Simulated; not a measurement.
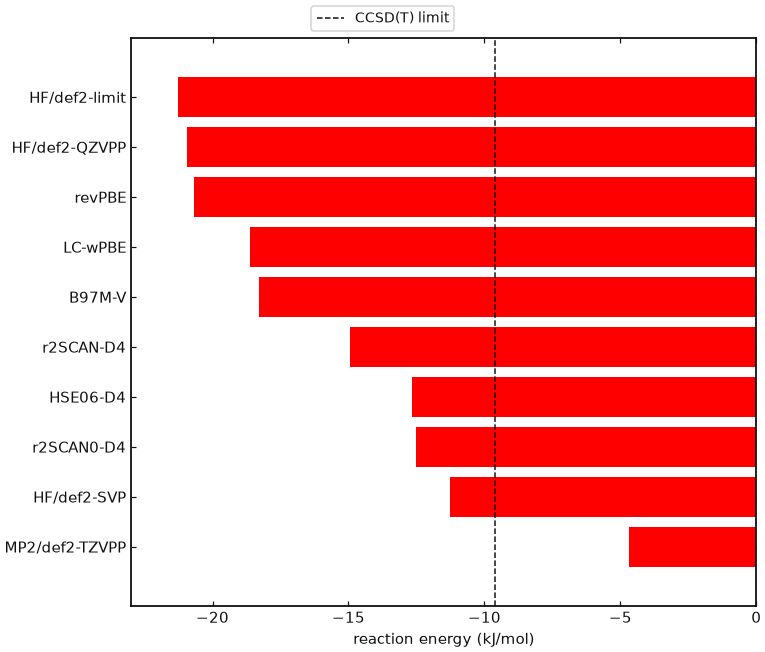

Electronic reaction energy of CH₂F₂OZn (FC(F)[O][ZnH]) + HF (F) → ZnHF ([F][ZnH]) + CH₂F₂O (OC(F)F) (SMILES in brackets) at several levels (functionals in def2-TZVPP unless a basis is named), isolated molecules at PBE0-D4 triple-zeta geometries, minima by their frequencies, no zero-point or thermal terms. The line is frozen-core CCSD(T) at the basis limit (MP2 extrapolated from triple and quadruple zeta, plus CCSD(T) less MP2 in a smaller set). Choice of cores on heavy atoms: Zn/Cu 3s3p. No dispersion term is added to revPBE and LC-wPBE. The distance of HF/def2-SVP and MP2/def2-TZVPP to the limit includes basis error.

**What range do the values span, the line included?**

From −21.3 kJ/mol (HF/def2-limit) to −4.7 kJ/mol (MP2/def2-TZVPP).

**Give the values.**

```csv
level,kJ/mol,less CCSD(T) limit
HF/def2-limit,−21.3,−11.7
HF/def2-QZVPP,−21.0,−11.4
revPBE,−20.7,−11.1
LC-wPBE,−18.6,−9.0
B97M-V,−18.3,−8.7
r2SCAN-D4,−14.9,−5.3
HSE06-D4,−12.7,−3.1
r2SCAN0-D4,−12.5,−2.9
HF/def2-SVP,−11.3,−1.7
MP2/def2-TZVPP,−4.7,4.9
CCSD(T) limit,−9.6,0.0
```

Note: no scalar relativity up to krypton; one conformer of each flexible molecule.
